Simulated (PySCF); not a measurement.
C5H9FN2Si (SMILES CCc1c(F)cnn1[SiH3])

```xyz
18

C    -1.6840   -1.3336   -0.6255
C    -0.9869   -0.8433    0.6455
C    -0.2566    0.4292    0.4022
C    -0.6913    1.7339    0.4712
F    -1.9181    2.1498    0.8303
C     0.3983    2.5361    0.1015
N     1.4273    1.7707   -0.1776
N     1.0388    0.4946    0.0003
Si    2.2462   -0.7561   -0.2775
H    -2.2156   -2.2609   -0.4273
H    -0.9585   -1.5101   -1.4161
H    -2.3988   -0.5912   -0.9726
H    -1.7354   -0.6729    1.4226
H    -0.2843   -1.6021    0.9969
H     0.4590    3.6031    0.0324
H     1.6957   -1.6771   -1.2741
H     3.4022   -0.0102   -0.7380
H     2.4530   -1.4533    0.9943
```

Geometry: GFN2-xTB.

All numbers below come from PySCF 2.14.0, PBE0/pcSseg-1, SCF density, gas phase, non-relativistic.

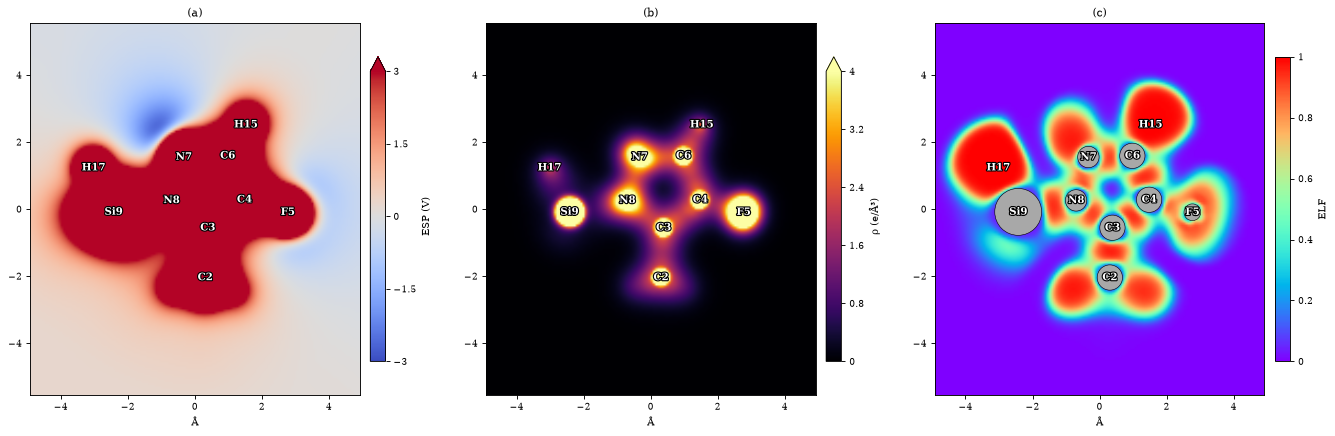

Figure 1. (a) electrostatic potential; (b) total electron density; (c) ELF on the plane of atoms N7, N8 and Si9. Grey discs cover the atomic cores in the ELF map.

Question: Interpret the plot.

Answer: Atoms in the plane: C, F, N, Si and H.
C–N (1.31 Å): ρ at the midpoint is about 2.6 e/Å³; the ELF peaks at about 0.90 between the atoms (localised, covalent bonding).
C–F (1.34 Å): the density is about 2.3 e/Å³ at the midpoint, with its minimum of 1.8 e/Å³ about 0.5 Å from C; the ELF peaks at about 0.85 between the atoms: a polar covalent bond.
N–N (1.35 Å): ρ at the midpoint is about 2.5 e/Å³; the ELF peaks at about 0.90 between the atoms; localised, covalent bonding.
C–C (1.38 Å): ρ at the midpoint is about 2.1 e/Å³; the ELF peaks at about 0.95 between the atoms, as expected for a covalent bond.
Si–N (1.76 Å): the density is about 1 e/Å³ at the midpoint; the ELF peaks at about 0.95 between the atoms; a shared but strongly polarised pair.
The ELF also peaks beside F5 and N7, away from the bonds: lone-pair regions.
In this plane, outside the dense part of the molecule, the potential is most negative (−2.6 V) near N7.

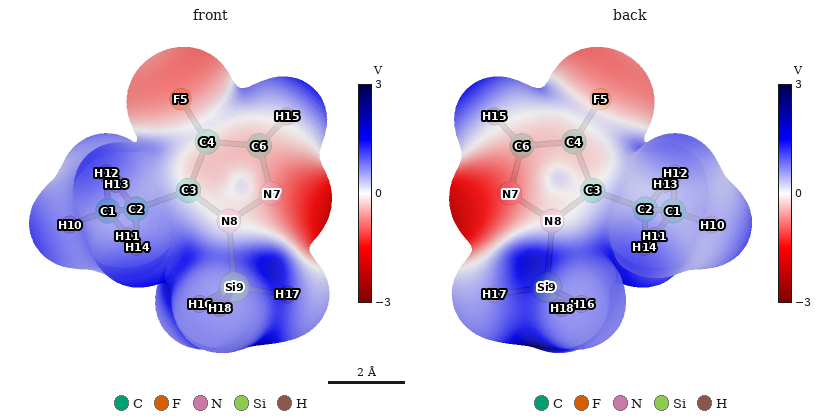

Figure 2. The electrostatic potential painted on the density surface at 0.004 e/bohr³, seen from the front and from behind; red is negative and blue positive.

Question: Where is the surface potential most negative and most positive?

Answer: The most negative region (about −2.0 V, or −46 kcal/mol for a unit charge) lies over N7, the most positive (about +2.7 V, or +62 kcal/mol for a unit charge) over Si9. N7 is a likely acceptor of a hydrogen bond.

Question: What dipole moment does the calculation give?

Answer: Its dipole moment is 2.64 D.

Run time: the PBE0/pcSseg-1 NMR shielding run behind this (18 atoms in its input) took 54 s on one thread of Arm Neoverse V2, with a peak memory of 0.92 GiB. The host was shared with other jobs, which can slow a run.
